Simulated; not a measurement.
## Run report: KI, GW calculation

System: KI (2 atoms in the cell).
Method: DFT, HSE06, plane waves, PAW, no spin polarisation (unnamed code).

The structure was built on a prototype by a generator. Some settings of this run were made unusual or wrong on purpose. The geometry comes from this level: r2SCAN.

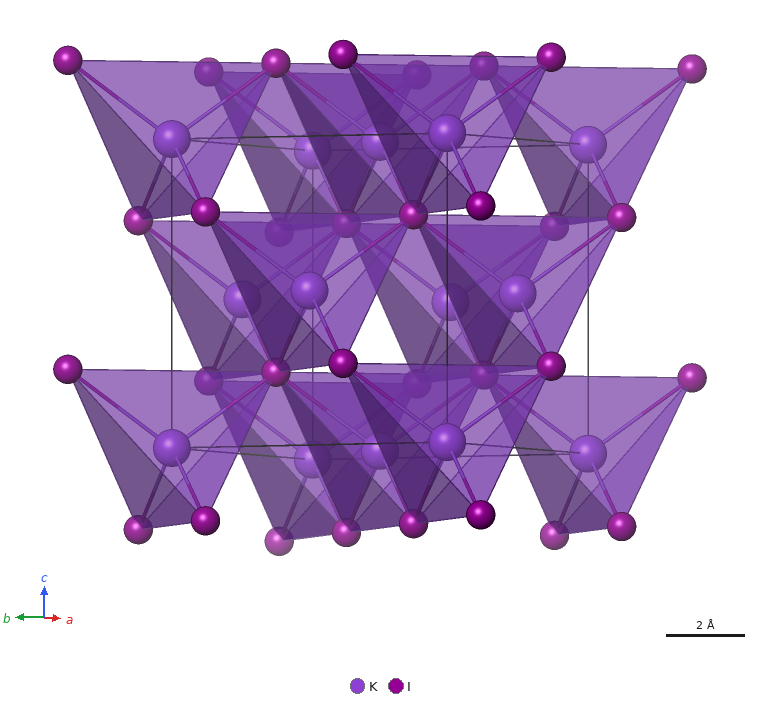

**Figure 1.** The structure (polyhedral view of the cell 4 times as large as that of the calculation, set on its symmetry axes, seen at an oblique angle; polyhedra are completed across the faces of the cell).

## The input
```yaml
crystal:
  lattice:
    - [0.0, 3.9658942823, 3.9658942823]
    - [3.9658942823, 0.0, 3.9658942823]
    - [3.9658942823, 3.9658942823, 0.0]
  atoms:
    - { symbol: K, position: [0.0, 0.0, 0.0] }
    - { symbol: I, position: [0.25, 0.25, 0.25] }
kpoints:
  mp_grid: { grid: [2, 2, 2] }
hamiltonian:
  xc: hse06
scf:
  occupations: { method: fixed }
gw:
  n_empty_bands: 30
  ecut_chi: 10
  qp_bands: [v1, c1]
  qp_kpoints: band_edges
  screening: { model: contour_deformation }
```

Run on 4 threads of Arm Neoverse V2, 24 GiB of memory available, shared host.

Launched with:
```bash
dft run input.yaml --threads 4 --pin off --max-ram 3686MiB --backend cpu --events-out ev --progress --plain --runs-dir out
```

## Log
```
exact exchange: scf.exx.singularity resolves to wigner_seitz, which cuts the screened interaction at the faces of the exchange supercell's Wigner-Seitz cell, so that each pair interacts once, at the shortest of its separations (the periodic images that this leaves out come, for a point-like exchange hole, to about 0.004 eV on a filled level). The cut falls within the interaction's reach, and what an exchange supercell this small leaves in the energy, the band gaps and, where it is computed, the pressure is not bounded here. The exchange supercell (the smallest cell that an SCF of this deck is solved on times the 2×2×2 mesh of the exchange sum) has its nearest image at L = 11.22 Å, 2.33 times the interaction's range 1/ω = 4.81 Å. A denser mesh of the exchange sum (kpoints.mp_grid; where a k-mesh is refused, the cell repeated along its short axes), shrinks what is left. The k-mesh (kpoints.mp_grid) can leave an error of its own, as it does under a semilocal functional: two runs of this structure under PBE, one on that k-mesh and one on a denser one or on the cell repeated (per cell), show about how large it is in the energy; in a metal the hybrid's can be larger than they show. Converge the k-mesh under the hybrid itself. See scf.exx.q_mesh
Engine: dft, aarch64-unknown-linux-gnu
Pseudopotentials: kind: paw
Pseudopotential: K, paw, valence charge 9, recommended cutoff 420 eV (normal), K.paw
Pseudopotential: I, paw, valence charge 17, recommended cutoff 420 eV (normal), I.paw
Functional definition: HSE06
  parameter a = 0.25
  parameter omega = 0.11/bohr
  exchange = pbe_x - a*pbe_x_sr(omega) + a*exact_x_sr(omega)
  correlation = pbe_c
davidson cushion auto → on  (no smearing: the cushion is to keep the highest requested band from converging to the state above it; pin scf.eigensolver.cushion to override)
Crystal: 2 atoms, lattice volume = 124.754 Å³
Basis set: ecut = 420 eV, 2421 PW (Γ)
Bands: 17, of which v1, the nominal top of the filled ones, is band 13 counted from 1 (12 counted from 0)
Symmetry: 24 space group operations
Space group: F-43m (ITA 216), of the structure as read, at distance tolerance 5.0e-5 Å
k-points: 3 of 8
Non-local potential: K, projectors of the file, l = 0: 3, l = 1: 2, l = 2: 2
Non-local potential: I, projectors of the file, l = 0: 2, l = 1: 2, l = 2: 2, l = 3: 2
PAW form: soft (Blöchl's): semilocal exchange-correlation on the pseudo side does not see the compensation charge
PAW frozen core: K, regenerated for the run's functional, and the local potential with it (the file was generated under x = pbe(κ = 0.804, μ = 0.2195149727645171), c = pbe(β = 0.06672455060314922))
PAW frozen core: I, regenerated for the run's functional, and the local potential with it (the file was generated under x = pbe(κ = 0.804, μ = 0.2195149727645171), c = pbe(β = 0.06672455060314922))
PAW one-centre angular grid: K, 110 points (default); XC on 64 Gauss nodes
PAW one-centre angular grid: I, 590 points (default); XC on 96 Gauss nodes
Initial density: superposition of atomic densities (neutral atoms: chi_scale 0, normalization atom), corrected by the library's trained network
Initial wavefunctions: pseudopotential atomic-orbital guess
Functional: x = pbe(κ = 0.804, μ = 0.2195149727645171), c = pbe(β = 0.06672455060314922), warm-up for x = pbe(κ = 0.804, μ = 0.2195149727645171) + 0.25 (exact − pbe) at short range (hse, ω = 0.20786987370883472 Å⁻¹), c = pbe(β = 0.06672455060314922); HSE06 as pw.x's `hse` composes it (authors' and Libxc's form: `xc: wpbeh`)
SCF iter   1: F=—  HF=-9053.477412 eV  |F-HF|=—  |Δ(HF+E_count)|=         —  Δρ=7.18e-4  dr2=1.15e-3  ethr=1.77e-3  ⟨swp⟩=3.0  Hψ=395  notcnv=0
preconditioner: auto → none  [insulator: Δε(μ)=3.938 eV  Ē_g=13.369 eV  n_scr=14 (ndim 8)  ℏωp=12.4 eV  f_vac=0.370]
iter 2 solved again at ethr=1.90e-7 eV; its pass at ethr=4.43e-6 eV (dr2=4.95e-5 eV) is discarded
SCF iter   2: F=-9053.477445 eV  HF=-9053.477341 eV  |F-HF|=1.05e-4  |Δ(HF+E_count)|=   7.16e-5  Δρ=2.25e-4  dr2=4.90e-5  ethr=1.90e-7  ⟨swp⟩=4.3  Hψ=293  notcnv=0  defer=1
SCF 1 stopped early in 2 iterations: F = -9053.477445 eV  dr2 = 4.90e-5
  greatest PAW one-centre occupation: 0.999 electrons in one spin orbital (limit 2), on the I atom at site 1 (counted from 0), in its partial waves of l = 2
Initial density: handed on by an earlier stage of this run
Initial wavefunctions: those handed on with the density
Functional: x = pbe(κ = 0.804, μ = 0.2195149727645171) + 0.25 (exact − pbe) at short range (hse, ω = 0.20786987370883472 Å⁻¹), c = pbe(β = 0.06672455060314922); HSE06 as pw.x's `hse` composes it (authors' and Libxc's form: `xc: wpbeh`)
Exchange kernel: α = 0.2500, screened, ω = 0.2079 Å⁻¹, Wigner–Seitz truncation, v(0) = 918.8746 eV·Å³, q-mesh 2×2×2, nearest image of the exchange supercell L = 11.22 Å, pair-density grid 24×24×24, without the augmentation charges, whose exchange is taken in its separable form by FFT convolution over the k-point mesh (sized by the pseudopotential files, 32×32×32 at the most), smooth part of the exact exchange by density-matrix convolution
Frozen-core exchange: fock
SCF iter   1: F=—  HF=-9059.201967 eV  |F-HF|=—  |Δ(HF+E_count)|=         —  Δρ=1.47e-3  dr2=3.23e-3  ethr=1.89e-6  ⟨swp⟩=9.7  Hψ=285  notcnv=0
preconditioner: auto → none  [insulator: Δε(μ)=4.907 eV  Ē_g=14.977 eV  n_scr=14 (ndim 8)  ℏωp=12.4 eV  f_vac=0.373]
SCF iter   2: F=—  HF=-9059.201280 eV  |F-HF|=—  |Δ(HF+E_count)|=   6.88e-4  Δρ=6.65e-4  dr2=5.42e-4  ethr=1.89e-6  ⟨swp⟩=4.7  Hψ=150  notcnv=0  defer=2
SCF iter   3: F=—  HF=-9059.203381 eV  |F-HF|=—  |Δ(HF+E_count)|=   2.10e-3  Δρ=2.48e-4  dr2=7.67e-5  ethr=1.42e-6  ⟨swp⟩=6.0  Hψ=188  notcnv=0
SCF iter   4: F=—  HF=-9059.203379 eV  |F-HF|=—  |Δ(HF+E_count)|=   1.60e-6  Δρ=6.67e-5  dr2=4.35e-6  ethr=2.74e-7  ⟨swp⟩=3.7  Hψ=135  notcnv=0
SCF iter   5: F=-9059.203402 eV  HF=-9059.203402 eV  |F-HF|=4.48e-8  |Δ(HF+E_count)|=   2.30e-5  Δρ=2.07e-5  dr2=2.84e-7  ethr=1.04e-8  ⟨swp⟩=5.3  Hψ=188  notcnv=0  defer=6
SCF 2 stopped early in 5 iterations: F = -9059.203402 eV  dr2 = 2.84e-7
hybrid outer 1: dexx = +2.305e-3 eV, tail = 6.06e-6 eV
Exchange kernel: α = 0.2500, screened, ω = 0.2079 Å⁻¹, Wigner–Seitz truncation, v(0) = 918.8746 eV·Å³, q-mesh 2×2×2, nearest image of the exchange supercell L = 11.22 Å, pair-density grid 24×24×24, without the augmentation charges, whose exchange is taken in its separable form by FFT convolution over the k-point mesh (sized by the pseudopotential files, 32×32×32 at the most), smooth part of the exact exchange by density-matrix convolution
Frozen-core exchange: fock
SCF iter   1: F=—  HF=-9059.203400 eV  |F-HF|=—  |Δ(HF+E_count)|=         —  Δρ=2.21e-5  dr2=2.93e-7  ethr=1.17e-7  ⟨swp⟩=5.0  Hψ=143  notcnv=0
preconditioner: auto → none  [insulator: Δε(μ)=4.884 eV  Ē_g=14.970 eV  n_scr=14 (ndim 8)  ℏωp=12.4 eV  f_vac=0.383]
SCF iter   2: F=-9059.203399 eV  HF=-9059.203399 eV  |F-HF|=2.23e-8  |Δ(HF+E_count)|=   6.74e-8  Δρ=9.67e-6  dr2=4.06e-8  ethr=1.03e-9  ⟨swp⟩=4.3  Hψ=167  notcnv=0
SCF 3 converged in 2 iterations: F = -9059.203399 eV  dr2 = 4.06e-8
```

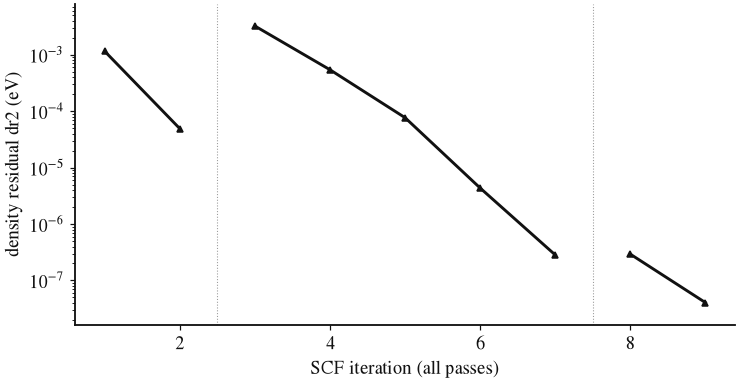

**Figure 2.** Convergence of the self-consistent field: density residual dr2 against the SCF iteration. The run starts with a semilocal functional; after that each stretch between dotted lines is one SCF of the hybrid functional between two exact rebuilds of the exchange operator by the outer loop. Early passes are stopped at a loose threshold. The passes take 2, 5 and 2 iterations.

```
hybrid outer 2: dexx = +7.862e-8 eV, tail = 9.05e-8 eV, Δε = 2.68e-3 eV (about 3.91e-4 eV left of the loop's levels)
NSCF: frozen V_eff on 3 k-points
Exchange-term sweep: 0 of 3 (spin, k) points
Exchange-term sweep: 1 of 3 (spin, k) points
Exchange-term sweep: 2 of 3 (spin, k) points
Exchange-term sweep: 3 of 3 (spin, k) points
G₀W₀ screening: q 1/3
G₀W₀ screening: q 2/3
G₀W₀ screening: q 3/3
G₀W₀ self-energy: k 1/3
G₀W₀ self-energy: k 2/3
G₀W₀ self-energy: k 3/3
NSCF: frozen V_eff on 1 k-points
NSCF: frozen V_eff on 1 k-points
hybrid SCF converged: 2 outer / 7 inner (+2 warm-up), last move |dexx| = 7.86e-8 eV, tail = 9.05e-8 eV
Stability not checked: this state was not tested for a lower state beside it, because the functional holds exact exchange (a hybrid, or Hartree-Fock), whose exchange loop this test does not read (fock_operator; see scf.lower_state_search)
Free energy (F): -9059.203400 eV
Frozen-core exchange: fock
Harris-Foulkes:  -9059.203400 eV  (|F-HF|=2.23e-8)
Internal energy: -9059.203400 eV  (E = F + TS)
E sigma→0 (E₀):  -9059.203400 eV
Fermi energy:    -0.986848 eV
--- Per-component energies (eV) ---
  E_band       = -633.010867
  E_kinetic    = 442.876574
  E_local      = -3383.178504  (includes V_loc(G=0)·N_el)
  E_nonlocal   = -77.704842
  E_hartree    = 1589.894540
  E_xc         = -211.313450
  E_vxc        = -233.836293  (∫ρ·V_xc dr)
  E_exx        = -74.319561  (= α·E_x^exact, valence–valence)
  E_paw        = -5582.361616  (= ΣΔE_a)
  E_vpaw       = -412.310434  (= ΣTr[D̂ρ^β])
  E_aug_tail   = -0.000014  (compensation charges beyond the density's cutoff)
  E_ewald      = -1762.597878
  E_core_change = -0.498648  (= ΣΔE_core)
  E_smearing   = -0.000000  (= −TS)
  E_closure    = -0.000000  (closes the sum)
  Σ components = -9059.203400   (vs F -9059.203400, Δ=1.82e-12)
--- Band table (eV) ---
  k-point 0: bands = ["-45.5640", "-45.5640", "-45.5640", "-45.5624", "-45.5624", "-31.7632", "-13.9049", "-13.9049", "-13.9049", "-11.8176", "-0.9868", "-0.9868", "-0.9868", "3.8963", "7.7814"]
  k-point 1: bands = ["-45.5640", "-45.5640", "-45.5640", "-45.5624", "-45.5624", "-31.7626", "-13.9697", "-13.9086", "-13.9086", "-11.7085", "-1.4527", "-0.9955", "-0.9955", "5.6740", "6.5030"]
  k-point 2: bands = ["-45.5641", "-45.5641", "-45.5640", "-45.5625", "-45.5624", "-31.7625", "-13.9828", "-13.9136", "-13.9136", "-11.6732", "-1.4728", "-1.0485", "-1.0485", "5.2275", "6.2934"]
  guard bands above this table: 2 of the run's 17 bands. The solve was not asked for them (output.publish_guard_bands: true or output.eigenvalues: true publishes all)
--- G₀W₀: contour deformation, 5 samples at zero and on the imaginary axis and 1 off it, 8 q-points, 30 empty bands' worth ---
  eigenvalues of the whole cell's RPA ε∞ on this k-mesh (on a slab, of 1 + 4πα/V) = 2.0199, 2.0199, 2.0199; static W/v taken at q = 0 is 0.495072
  bands read: the sum over 43 bands ends inside a degenerate multiplet in 1 slot, whose members it reads at an even weight; the widest, k=0: bands 42 to 44 (counted from 1) at 2/3 each
  gw.qp_kpoints: band_edges: 3 of 3 stored k-points solved, in 1 pass; an edge of the gap read off the rows below is read off those points alone
    ik  band        ε_KS         Σx   Σc(E_QP)       V_xc       Z   E_QP_lin       E_QP  E_QP is
     0    13     -0.9868   -16.9186     1.7869   -14.2317  0.8647    -1.8961    -1.8867  root
     0    14      3.8963    -2.4883    -2.2534    -5.2961  0.8748     4.4537     4.4507  root
     1    13     -0.9955   -16.9393     1.7893   -14.2453  0.8646    -1.9096    -1.9002  root
     1    14      5.6740    -2.6497    -2.2843    -5.6914  0.8725     6.4375     6.4315  root
     2    13     -1.0485   -16.8633     1.7851   -14.1511  0.8642    -1.9855    -1.9756  root
     2    14      5.2275    -1.9396    -2.2532    -4.6410  0.8726     5.6777     5.6757  root
```

## Outcome

| quantity | value |
| --- | --- |
| outcome | converged |
| space group (tolerance 0.01 Å) | F-43m (216) |
| electrons treated | 26 |
| free energy | −9059.2034 eV |
| Fermi energy | −0.987 eV |
| gap on the k-point mesh | 4.88 eV |
| quasiparticle gap on the mesh | 6.34 eV |
| wall time | 8.6 s (CPU time 26 s) |
| peak memory | 0.59 GiB |

## What went wrong

Some settings of this run were drawn to be unusual or wrong. It converged; results that depend on the unusual settings are not reference values. The GW levels are not extrapolated in basis or mesh.
